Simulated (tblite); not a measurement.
## Frequency calculation of C5H11FN2Si2

System: C5H11FN2Si2.
Method: GFN2-xTB harmonic vibrations, gas phase (tblite 0.8.0).

It belongs to a series of runs on one base structure; here: H on C replaced by CH2CN.

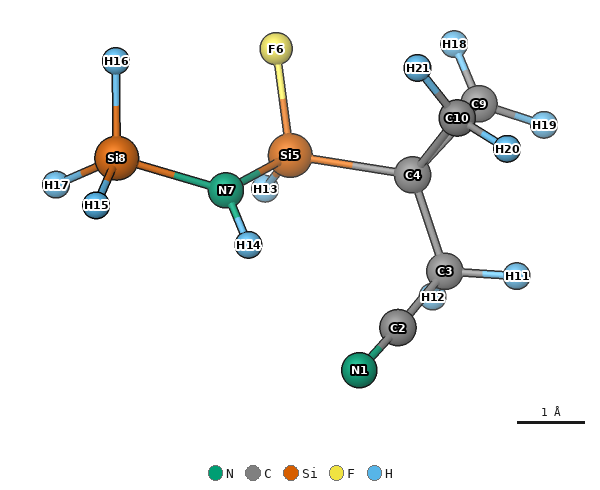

**Figure 1.** The structure (ball-and-stick view, seen at a tilt; atoms are numbered from 1 in the order of the input).

**Input file**
```
{"job": {"kind": "ir", "xc": "GFN2-xTB", "basis": "xTB"}, "charge": 0, "multiplicity": 1}
N     -0.583866     2.642096     1.589559
C     -1.137085     2.013143     0.810260
C     -1.799767     1.185104    -0.159895
C     -1.118975    -0.174631    -0.246843
Si     0.688614    -0.157015    -0.781258
F      1.099629    -1.681189    -1.111311
N      1.686687     0.353483     0.512526
Si     3.395783     0.074176     0.718580
C     -1.990098    -1.320239    -0.686622
C     -1.566378    -1.219212     0.741607
H     -2.848752     1.078197     0.135020
H     -1.763017     1.691569    -1.129962
H      0.871212     0.527355    -2.057842
H      1.290909     1.053006     1.119705
H      3.717794     0.679404     2.009304
H      3.620347    -1.368877     0.708545
H      4.137511     0.709632    -0.375892
H     -1.548407    -2.091860    -1.297916
H     -3.022488    -1.113031    -0.932575
H     -2.304686    -0.941881     1.481250
H     -0.833887    -1.922288     1.107991
```

The first line tells a small driver script what to run in tblite; the rest is the geometry in Å.

Run on 1 CPU thread, shared host.

Launch command:
```bash
OMP_NUM_THREADS=1 python <driver script> task.json out
```

**Log**
```
mode    cm-1     km/mol
  1      23.7      3.07
  2      33.6      0.50
  3      56.6      5.23
  4      76.4      2.01
  5      80.9      1.20
  6     116.5      6.31
  7     145.2      3.94
  8     162.3      4.97
  9     227.7      6.26
 10     264.8      4.43
 11     307.1     13.30
 12     333.2      3.39
 13     356.1     50.09
 14     377.4     66.97
 15     383.6      2.36
 16     506.9     14.05
 17     570.6     58.20
 18     578.7     38.97
 19     614.3     11.91
 20     658.1     98.51
 21     698.7    194.95
 22     731.8    108.79
 23     751.8    187.14
 24     787.1    153.96
 25     797.6    229.09
 26     801.0     22.73
 27     830.5    504.03
 28     875.0     27.02
 29     913.6      1.78
 30     933.2      0.99
 31     980.2     18.96
 32    1004.0     40.92
 33    1007.9    197.42
 34    1040.2      3.23
 35    1073.4      0.88
 36    1077.7      0.12
 37    1133.0      0.21
 38    1147.9      0.11
 39    1210.7    332.74
 40    1239.4     36.87
 41    1267.2      9.64
 42    1362.3      9.23
 43    1425.3      8.55
 44    1448.5      0.33
 45    1489.5      0.26
 46    2219.5    297.18
 47    2271.0    237.25
 48    2281.8    248.23
 49    2284.6    378.90
 50    2407.0    191.15
 51    2936.0     17.98
 52    2949.5     19.14
 53    3066.6     23.53
 54    3073.3     42.13
 55    3094.7     16.45
 56    3106.2     35.73
 57    3473.7     14.28
```

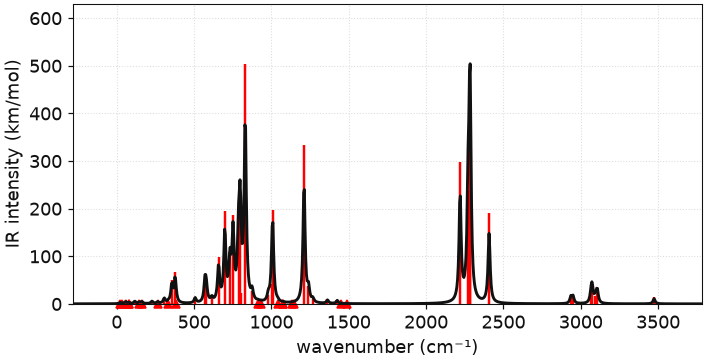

**Figure 2.** Harmonic infrared spectrum, unscaled: sticks (degenerate modes added up, dark ones marked on the axis) with a Lorentzian envelope of 16 cm⁻¹ full width, scaled to the tallest stick. 57 modes from 24 to 3474 cm⁻¹, none imaginary. The strongest line is at 830 cm⁻¹ (504 km/mol).

**Results in brief**

| quantity | value |
| --- | --- |
| outcome | converged |
| total energy | −827.4209 eV |
| zero-point energy | 93.0150 kcal/mol |
| wall time | 1.9 s |
| peak memory | 0.18 GiB |

Hardware used: one thread of Arm Neoverse N1. The machine was shared with other jobs.
